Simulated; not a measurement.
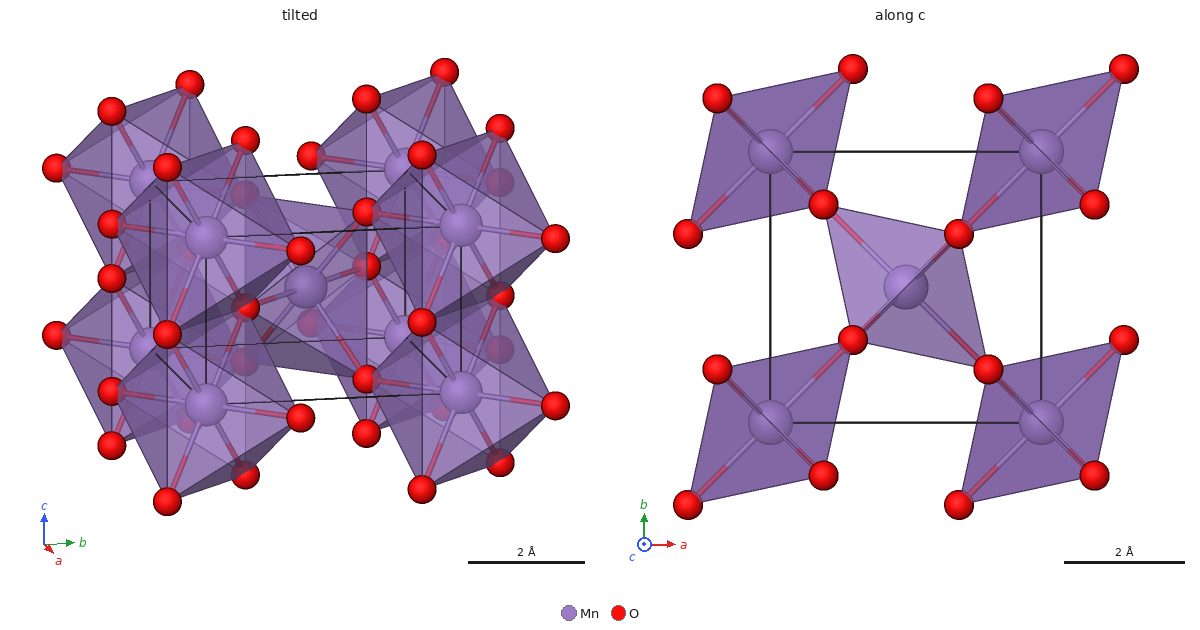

Polyhedral representation of a periodic structure, projected slightly off an axis and along the c axis. The edges of the conventional unit cell are marked. A few atoms beyond the faces are included. Cell: a = 4.52 Å, b = 4.52 Å, c = 2.97 Å, α = 90.00°, β = 90.00°, γ = 90.00°.

The model is a generated cell, made by putting these elements into a known structure type (the compound may or may not exist in this form); its atoms and cell weren't optimised. An electronic-structure calculation with the program was run on it.

### Notes on the structure:

This is MnO₂. The structure has P4_2/mnm (No. 136) symmetry and a primitive tetragonal lattice. It adopts the structure known as rutile. Atoms per cell: 6 (2 Mn, 4 O). The polyhedra are MnO6 octahedra; they share corners and edges. Around each Mn lie six O in a distorted octahedral arrangement at about 1.9 Å. Each O atom is coordinated by three Mn at about 1.9 Å. Not all metal-metal contacts are counted.

Calculation details: DFT, PAW plane waves, PBE+U; a 420 eV plane-wave basis, k-points on a 5×5×8 grid, Fermi-Dirac smearing of 0.1 eV, U_eff = 3.11 eV on Mn d, collinear spins.

### Which atoms carry magnetic moments in this run, and how do they order?

The state reached is ferromagnetic. Sizes: Mn 2.8 μB; net moment 6.1 μB in the run's cell of 6 atoms.

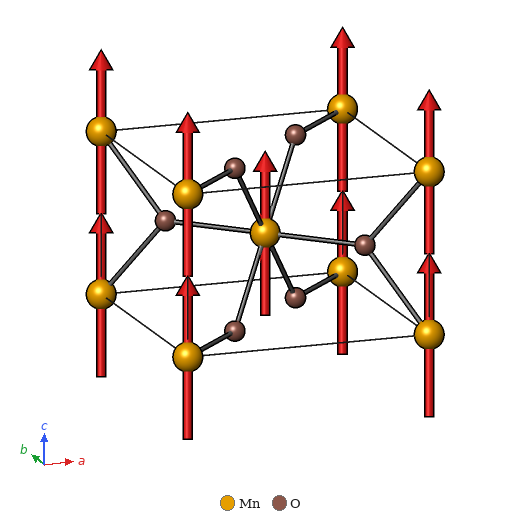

Site moments above 0.25 μB as arrows, small induced ones on non-metal atoms left out (red along the largest or up, blue against, purple across). The run's cell of 6 atoms is drawn.

### Does it come out as a metal, or with a gap?

A metal: bands cross the Fermi level.

### What are the atomic charges by Bader's partition?

Mn +1.94 e; O -0.97 e.

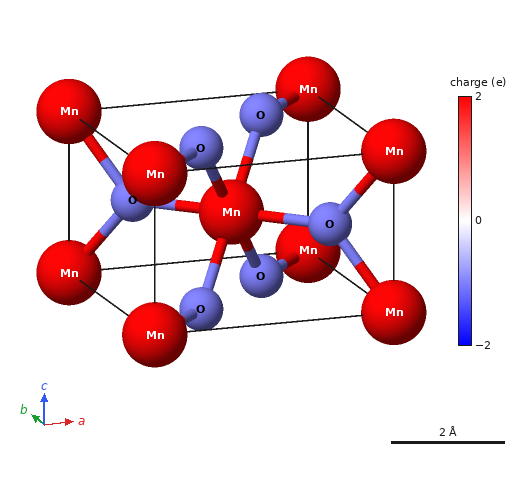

The atoms coloured by those charges. The run's cell of 6 atoms is drawn.

### Is this an equilibrium geometry for the method given?

No. The largest force is 0.34 eV/Å, on O. The pressure is -7.9 GPa, so the cell would contract.

Time and hardware: the run behind this (6 atoms in its input) needed 50 s (wall time) on one thread (processor not recorded). The program was a development build.
